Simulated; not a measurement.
Run report: GaP, single-point calculation

The run: single-point calculation of GaP (slab, 2 atoms in the cell). Method and program: DFT, HSE06, plane waves, PAW, no spin polarisation (unnamed code).

The geometry comes from this level: r2SCAN. Figures and captions count atoms from 1; the log counts them from 0 in places.

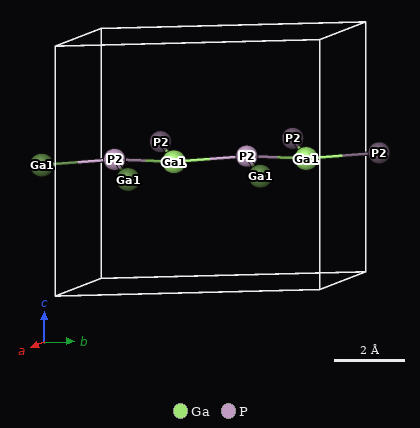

*The input geometry (ball-and-stick view of the 1 × 2 repeat of the cell, with the vacuum cut short, seen slightly off an axis; neighbours outside the cell are drawn fainter; atoms are numbered from 1 in the order of the input).*

Input file:
```yaml
crystal:
  lattice:
    - [3.8690463458, 0.0, 0.0]
    - [-1.9345231729, 3.3506924239, 0.0]
    - [0.0, 0.0, 24.6]
  atoms:
    - { symbol: Ga, position: [0.3333333333, 0.6666666667, 0.3278017571] }
    - { symbol: P, position: [0.6666666667, 0.3333333333, 0.3388649096] }
  periodic: [true, true, false]
kpoints:
  mp_grid: { grid: [6, 6, 1] }
  band_path:
    path: [[0.0, 0.0, 0.0], [0.5, 0.0, 0.0], [0.3333333333, 0.3333333333, 0.0]]
    npoints: 1
hamiltonian:
  xc: hse06
scf:
  occupations: { method: fixed }
  n_extra_bands: 4
output:
  forces: true
  stress: true
  eigenvalues: true
```

Run on 4 threads of Arm Neoverse V1, 24 GiB of memory available, shared host.

Command:
```bash
dft run input.yaml --threads 4 --pin off --max-ram 5529MiB --backend cpu --events-out ev --progress --plain --runs-dir out
```

Output:
```
Warning: output.stress: scf.convergence.dr2_threshold = 1e-7 eV (the SCF's general default) is looser than the 2e-10 eV advised for a printed stress (1e-10 eV for each atom of the cell: 2). What an SCF threshold leaves in a stress goes as its square root, and in the free energy as the threshold itself, and one threshold admits the most on a small cell: of the crystals measured, under no hybrid functional and no lock of the moments, on runs that ended without the residual-converged pass, on stresses that held no estimate of that error, the worst erred by over 100 MPa in a component at 1e-7 eV an atom and by under 5 at 1e-10. Set scf.convergence.dr2_threshold to 2e-10 eV or tighter. The threshold is an SCF's pass mark: one that does not reach it within its budget of iterations ends unconverged, or closes short of it on a stop that the run arms, and scf.convergence.dr2_threshold's page says what that costs each kind of run
Warning: output.stress: scf.exx.energy_threshold = 1e-6 eV is looser than the 2e-8 eV advised for a stress under a hybrid functional (1e-8 eV for each atom of the cell: 2). Every SCF of the exchange loop can meet its threshold on dr2 while the loop round them stops early: no threshold on dr2 bounds what that leaves in the stress. Set scf.exx.energy_threshold to 2e-8 eV or tighter. The threshold is the loop's pass mark: a loop that does not reach it within its budget of cycles ends unconverged, and scf.exx.energy_threshold's page has the law
scf.n_extra_bands = 4 over 9 filled bands (N_el = 18.0): the run solves 13 bands
Engine: dft, aarch64-unknown-linux-gnu
Pseudopotentials: kind: paw
Pseudopotential: Ga, paw, valence charge 13, recommended cutoff 420 eV (normal), Ga.paw
Pseudopotential: P, paw, valence charge 5, recommended cutoff 420 eV (normal), P.paw
Functional definition: HSE06
  parameter a = 0.25
  parameter omega = 0.11/bohr
  exchange = pbe_x - a*pbe_x_sr(omega) + a*exact_x_sr(omega)
  correlation = pbe_c
davidson cushion auto → on  (no smearing: the cushion is to keep the highest requested band from converging to the state above it; pin scf.eigensolver.cushion to override)
Crystal: 2 atoms, lattice volume = 318.914 Å³
Basis set: ecut = 420 eV, 6299 PW (Γ), exchange–correlation on 54×54×360 points (8 copies of the dense FFT grid, shifted against one another)
Bands: 13, of which v1, the nominal top of the filled ones, is band 9 counted from 1 (8 counted from 0)
Symmetry: 6 space group operations
Space group: P3m1 (ITA 156), of the structure as read, at distance tolerance 6.8e-5 Å
k-points: 7 of 36 (time reversal used)
Non-local potential: Ga, projectors of the file, l = 0: 2, l = 1: 2, l = 2: 3, l = 3: 1
Non-local potential: P, projectors of the file, l = 0: 2, l = 1: 2, l = 2: 2
PAW form: soft (Blöchl's): semilocal exchange-correlation on the pseudo side does not see the compensation charge
PAW frozen core: Ga, regenerated for the run's functional, and the local potential with it (the file was generated under x = pbe(κ = 0.804, μ = 0.2195149727645171), c = pbe(β = 0.06672455060314922))
PAW frozen core: P, regenerated for the run's functional, and the local potential with it (the file was generated under x = pbe(κ = 0.804, μ = 0.2195149727645171), c = pbe(β = 0.06672455060314922))
PAW one-centre angular grid: Ga, 590 points (default); XC on 64 Gauss nodes
PAW one-centre angular grid: P, 110 points (default); XC on 64 Gauss nodes
Initial density: superposition of atomic densities (neutral atoms: chi_scale 0, normalization atom), corrected by the library's trained network
Initial wavefunctions: pseudopotential atomic-orbital guess
Functional: x = pbe(κ = 0.804, μ = 0.2195149727645171), c = pbe(β = 0.06672455060314922), warm-up for x = pbe(κ = 0.804, μ = 0.2195149727645171) + 0.25 (exact − pbe) at short range (hse, ω = 0.20786987370883472 Å⁻¹), c = pbe(β = 0.06672455060314922); HSE06 as pw.x's `hse` composes it (authors' and Libxc's form: `xc: wpbeh`)
SCF iter   1: F=—  HF=-4538.664719 eV  |F-HF|=—  |Δ(HF+E_count)|=         —  Δρ=1.27e-3  dr2=1.16e-2  ethr=1.77e-3  ⟨swp⟩=15.7  Hψ=562  notcnv=0
preconditioner: auto → none  [insulator: Δε(μ)=1.645 eV  Ē_g=14.828 eV  n_scr=12 (ndim 8)  ℏωp=8.8 eV  f_vac=0.803]
SCF iter   2: F=—  HF=-4538.665117 eV  |F-HF|=—  |Δ(HF+E_count)|=   3.98e-4  Δρ=5.80e-4  dr2=5.32e-3  ethr=6.43e-5  ⟨swp⟩=5.4  Hψ=317  notcnv=0  defer=3
SCF iter   3: F=—  HF=-4538.664407 eV  |F-HF|=—  |Δ(HF+E_count)|=   7.10e-4  Δρ=2.93e-4  dr2=9.36e-4  ethr=2.96e-5  ⟨swp⟩=4.9  Hψ=273  notcnv=0  defer=3
iter 4 solved again at ethr=4.53e-7 eV; its pass at ethr=5.20e-6 eV (dr2=8.15e-5 eV) is discarded
SCF iter   4: F=-4538.664558 eV  HF=-4538.664458 eV  |F-HF|=1.01e-4  |Δ(HF+E_count)|=   5.11e-5  Δρ=1.38e-4  dr2=8.41e-5  ethr=4.53e-7  ⟨swp⟩=4.6  Hψ=539  notcnv=0  defer=2
SCF 1 stopped early in 4 iterations: F = -4538.664558 eV  dr2 = 8.41e-5
  greatest PAW one-centre occupation: 0.995 electrons in one spin orbital (limit 2), on the Ga atom at site 0 (counted from 0), in its partial waves of l = 2
Initial density: handed on by an earlier stage of this run
Initial wavefunctions: those handed on with the density
Functional: x = pbe(κ = 0.804, μ = 0.2195149727645171) + 0.25 (exact − pbe) at short range (hse, ω = 0.20786987370883472 Å⁻¹), c = pbe(β = 0.06672455060314922); HSE06 as pw.x's `hse` composes it (authors' and Libxc's form: `xc: wpbeh`)
Exchange kernel: α = 0.2500, screened, ω = 0.2079 Å⁻¹, Wigner–Seitz truncation, v(0) = 1046.6508 eV·Å³, q-mesh 6×6×1, nearest image of the exchange supercell L = 23.21 Å, pair-density grid 18×18×108, without the augmentation charges, whose exchange is taken in its separable form by FFT convolution over the k-point mesh (sized by the pseudopotential files, 24×24×180 at the most)
Frozen-core exchange: fock
SCF iter   1: F=—  HF=-4539.652806 eV  |F-HF|=—  |Δ(HF+E_count)|=         —  Δρ=4.72e-3  dr2=3.26e-2  ethr=4.67e-6  ⟨swp⟩=12.6  Hψ=591  notcnv=0
preconditioner: auto → none  [insulator: Δε(μ)=2.611 eV  Ē_g=17.425 eV  n_scr=12 (ndim 8)  ℏωp=8.8 eV  f_vac=0.801]
SCF iter   2: F=—  HF=-4539.637432 eV  |F-HF|=—  |Δ(HF+E_count)|=   1.54e-2  Δρ=8.88e-4  dr2=3.59e-3  ethr=4.67e-6  ⟨swp⟩=5.7  Hψ=408  notcnv=1  defer=5
SCF iter   3: F=—  HF=-4539.645106 eV  |F-HF|=—  |Δ(HF+E_count)|=   7.67e-3  Δρ=1.14e-3  dr2=2.60e-3  ethr=4.67e-6  ⟨swp⟩=5.4  Hψ=381  notcnv=0
SCF iter   4: F=—  HF=-4539.644756 eV  |F-HF|=—  |Δ(HF+E_count)|=   3.50e-4  Δρ=4.11e-4  dr2=5.77e-4  ethr=4.67e-6  ⟨swp⟩=4.6  Hψ=281  notcnv=0  defer=2
SCF iter   5: F=—  HF=-4539.644768 eV  |F-HF|=—  |Δ(HF+E_count)|=   1.12e-5  Δρ=1.84e-4  dr2=4.69e-4  ethr=2.36e-6  ⟨swp⟩=4.7  Hψ=283  notcnv=0  defer=2
SCF iter   6: F=—  HF=-4539.644707 eV  |F-HF|=—  |Δ(HF+E_count)|=   6.04e-5  Δρ=2.11e-5  dr2=2.76e-5  ethr=1.76e-6  ⟨swp⟩=4.6  Hψ=270  notcnv=0  defer=8
SCF iter   7: F=—  HF=-4539.644951 eV  |F-HF|=—  |Δ(HF+E_count)|=   2.44e-4  Δρ=8.80e-5  dr2=3.21e-5  ethr=7.60e-9  ⟨swp⟩=7.9  Hψ=488  notcnv=0  defer=8
SCF iter   8: F=-4539.644939 eV  HF=-4539.644939 eV  |F-HF|=2.55e-8  |Δ(HF+E_count)|=   1.18e-5  Δρ=9.98e-6  dr2=6.01e-7  ethr=7.60e-9  ⟨swp⟩=5.9  Hψ=404  notcnv=0  defer=10
SCF 2 stopped early in 8 iterations: F = -4539.644939 eV  dr2 = 6.01e-7
  Residual-converged pass: ⟨swp⟩=4.7  Hψ=280  notcnv=0  max |occ|·‖R‖ = 6.2e-6 eV (tolerance 6.7e-6 eV)  dr2=6.01e-7  dr2_onsite=4.42e-8  max |Δocc| = 0.0e0
hybrid outer 1: dexx = +9.170e-3 eV, tail = 2.91e-5 eV
Exchange kernel: α = 0.2500, screened, ω = 0.2079 Å⁻¹, Wigner–Seitz truncation, v(0) = 1046.6508 eV·Å³, q-mesh 6×6×1, nearest image of the exchange supercell L = 23.21 Å, pair-density grid 18×18×108, without the augmentation charges, whose exchange is taken in its separable form by FFT convolution over the k-point mesh (sized by the pseudopotential files, 24×24×180 at the most)
Frozen-core exchange: fock
SCF iter   1: F=—  HF=-4539.644734 eV  |F-HF|=—  |Δ(HF+E_count)|=         —  Δρ=1.31e-5  dr2=5.96e-7  ethr=8.07e-7  ⟨swp⟩=4.1  Hψ=247  notcnv=0
preconditioner: auto → none  [insulator: Δε(μ)=2.681 eV  Ē_g=17.208 eV  n_scr=12 (ndim 8)  ℏωp=8.8 eV  f_vac=0.800]
SCF iter   2: F=—  HF=-4539.644735 eV  |F-HF|=—  |Δ(HF+E_count)|=   8.75e-7  Δρ=9.53e-6  dr2=2.49e-7  ethr=2.84e-9  ⟨swp⟩=6.3  Hψ=414  notcnv=0  defer=8
SCF iter   3: F=—  HF=-4539.644735 eV  |F-HF|=—  |Δ(HF+E_count)|=   8.16e-8  Δρ=4.20e-6  dr2=3.51e-8  ethr=1.25e-9  ⟨swp⟩=4.9  Hψ=249  notcnv=0  defer=5
SCF iter   4: F=—  HF=-4539.644735 eV  |F-HF|=—  |Δ(HF+E_count)|=   5.30e-8  Δρ=1.24e-6  dr2=4.21e-9  ethr=1.70e-10  ⟨swp⟩=6.4  Hψ=378  notcnv=0  defer=9
SCF iter   5: F=-4539.644735 eV  HF=-4539.644735 eV  |F-HF|=4.55e-12  |Δ(HF+E_count)|=   1.27e-9  Δρ=1.88e-7  dr2=1.92e-10  ethr=2.11e-11  ⟨swp⟩=4.9  Hψ=294  notcnv=0  defer=9
SCF 3 converged in 5 iterations: F = -4539.644735 eV  dr2 = 1.92e-10
  Residual-converged pass: ⟨swp⟩=5.0  Hψ=297  notcnv=0  max |occ|·‖R‖ = 4.3e-7 eV (tolerance 4.4e-7 eV)  dr2=2.06e-10  dr2_onsite=9.24e-12  max |Δocc| = 0.0e0
```

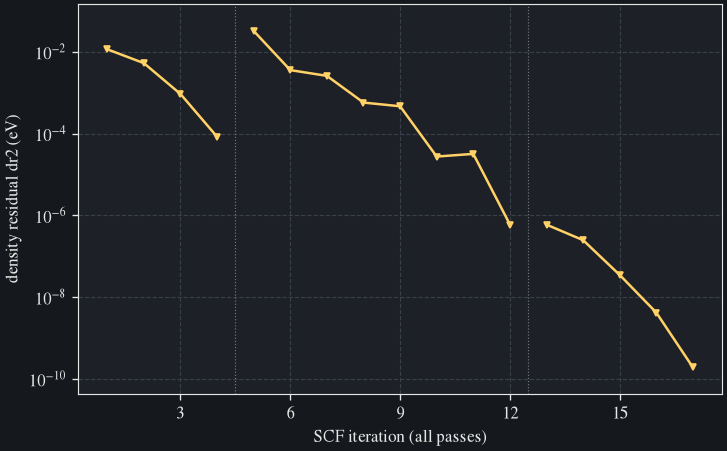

*Convergence of the self-consistent field: density residual dr2 against the SCF iteration. The run starts with a semilocal functional; after that each stretch between dotted lines is one SCF of the hybrid functional between two exact rebuilds of the exchange operator by the outer loop. Early passes are stopped at a loose threshold.*

The passes take 4, 8 and 5 iterations.

```
hybrid outer 2: dexx = +6.538e-7 eV, tail = 1.47e-8 eV, Δε = 2.60e-3 eV (about 6.91e-5 eV left of the loop's levels), ΔF = 4.60e-3 eV/Å (tail 6.95e-4)
NSCF: frozen V_eff on 3 k-points
hybrid SCF converged: 2 outer / 13 inner (+4 warm-up), last move |dexx| = 6.54e-7 eV, tail = 1.47e-8 eV
Stability not checked: this state was not tested for a lower state beside it, because the functional holds exact exchange (a hybrid, or Hartree-Fock), whose exchange loop this test does not read (fock_operator; see scf.lower_state_search)
Free energy (F): -4539.644735 eV
Frozen-core exchange: fock
Harris-Foulkes:  -4539.644735 eV  (|F-HF|=4.55e-12)
Internal energy: -4539.644735 eV  (E = F + TS)
E sigma→0 (E₀):  -4539.644735 eV
Fermi energy:    -5.773647 eV
--- Per-component energies (eV) ---
  E_band       = -314.236958
  E_kinetic    = 183.884322
  E_local      = -14697.637796  (includes V_loc(G=0)·N_el)
  E_nonlocal   = 459.184506
  E_hartree    = 7159.352769
  E_xc         = -104.902728
  E_vxc        = -94.693560  (∫ρ·V_xc dr)
  E_exx        = -56.008016  (= α·E_x^exact, valence–valence)
  E_paw        = -2528.810889  (= ΣΔE_a)
  E_vpaw       = -371.663698  (= ΣTr[D̂ρ^β])
  E_aug_tail   = -0.000117  (compensation charges beyond the density's cutoff)
  E_ewald      = 5045.256621
  E_core_change = 0.036594  (= ΣΔE_core)
  E_smearing   = -0.000000  (= −TS)
  E_closure    = -0.000000  (closes the sum)
  Σ components = -4539.644735   (vs F -4539.644735, Δ=-9.09e-13)
--- Forces (eV/Å), atoms counted from 1 ---
  atom   1  Ga    -0.00000000     0.00000000     0.00059694
  atom   2  P      0.00000000    -0.00000000    -0.00041070
  max |Σ_I F_I| component: 1.86e-4 eV/Å
--- 2D stress c σ (N/m, compression-positive) ---
        0.375217       0.000000       0.000000
        0.000000       0.375217       0.000000
        0.000000       0.000000       0.000000
  P = ½ c Tr σ = 0.3752 N/m
--- Band table (eV; the first three rows and the last of 7) ---
  k-point 0: bands = ["-22.9783", "-22.8469", "-22.8469", "-22.7999", "-22.7999", "-18.1477", "-8.2851", "-6.4140", "-6.4140", "-3.0923", "-1.1873", "-0.1236", "-0.0361"]
  k-point 1: bands = ["-22.9646", "-22.8532", "-22.8392", "-22.8043", "-22.7950", "-17.8308", "-8.6074", "-7.8248", "-6.9317", "-1.9787", "-0.9303", "0.1665", "0.3667"]
  k-point 2: bands = ["-22.9429", "-22.8624", "-22.8304", "-22.8126", "-22.7782", "-16.9636", "-11.2625", "-7.7141", "-6.9538", "-2.4192", "-1.4434", "0.4576", "1.3279"]
  k-point 6: bands = ["-22.8966", "-22.8879", "-22.8336", "-22.8141", "-22.7745", "-15.8539", "-12.6246", "-9.8877", "-5.7736", "-2.7094", "0.8245", "1.4974", "2.6905"]
  the weakly bound empty levels are not read free of the cell's end (exact_exchange)
```

File bands.tsv:
```
# k_distance	band_0	band_1	band_2	band_3	band_4	band_5	band_6	band_7	band_8	band_9	band_10	band_11	band_12
# fermi_ev = -5.773647
# lock_threshold_ev = 1e-6
# [0, 0, 0] at k_distance = 0.000000
# [0.5, 0, 0] at k_distance = 0.937595
# [0.3333333333, 0.3333333333, 0] at k_distance = 1.478916
# levels_relative_to = fermi_ev
# free_energy_ev = -4539.644735
# largest_residual_norms_ev = 3.473e-4 4.315e-4 8.949e-4 6.928e-4 7.676e-4 1.847e-4 3.593e-4 1.002e-3 8.250e-4 5.385e-4 1.282e-3 1.210e-3 1.817e-3
0.000000	-17.204695	-17.073277	-17.073277	-17.026261	-17.026261	-12.374045	-2.511475	-0.640311	-0.640311	2.681383	4.586303	5.650094	5.737572
0.937595	-17.162592	-17.090489	-17.055002	-17.042529	-16.993352	-10.473537	-6.869636	-2.259062	-0.438723	2.933144	3.339350	7.621120	8.091110
1.478916	-17.122919	-17.114287	-17.059949	-17.040426	-17.000840	-10.080295	-6.850910	-4.114061	0.000000	3.064246	6.598121	7.271013	8.464122
```

Results in brief:

- outcome: converged
- electrons treated: 18
- free energy: −4539.6447 eV
- Fermi energy: −5.774 eV
- gap on the k-point mesh: 2.68 eV
- largest force (length of the vector): 0.001 eV/Å
- wall time: 55 s (CPU time 3.5 min)
- peak memory: 1.8 GiB

Notes:

The program warns: the exchange loop's threshold is looser than advised for the stress; the SCF threshold is looser than advised for the printed stress.
